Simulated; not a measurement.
# States layer by layer in F/Ir(111)

The density of states of F/Ir(111), projected onto the atoms of each layer (PBE, 6 × 6 k-points in the plane). Symbols along the top name the layers, the dashed line is the Fermi level. The brightest or darkest 1 % of values share one colour.

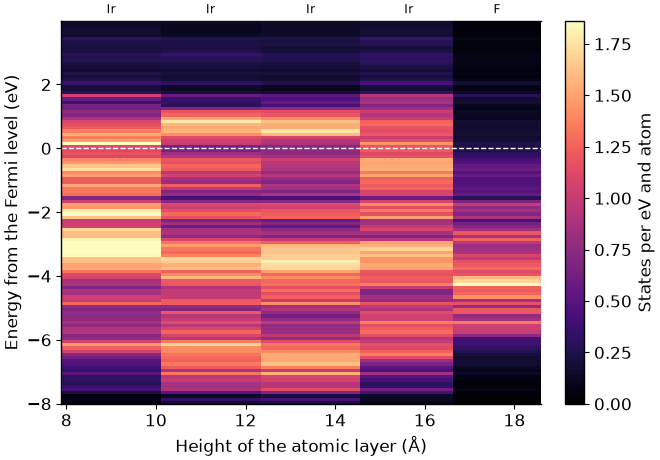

Within 1 eV of the Fermi level the Ir layers at 9.0 and 15.6 Å have the most states, 1.34 per eV and atom, and the F layer at 17.6 Å the fewest, 0.31. There is one F atom to 12.8 Å² of surface. F sits on the upper face alone, in fcc hollows; whether it would rather sit elsewhere isn't told here. The lower face is bare. Spin–orbit coupling is left out.

Unless a measurement is named, the values are calculated.

The run (relaxation of atoms and DOS, PBE, Ir8F, 18 atoms, k-mesh 6×6×1, cutoff 420 eV) took 8.8 min on 4 threads of Intel Xeon Platinum 8375C at 2.90GHz (Ice Lake), shared host.
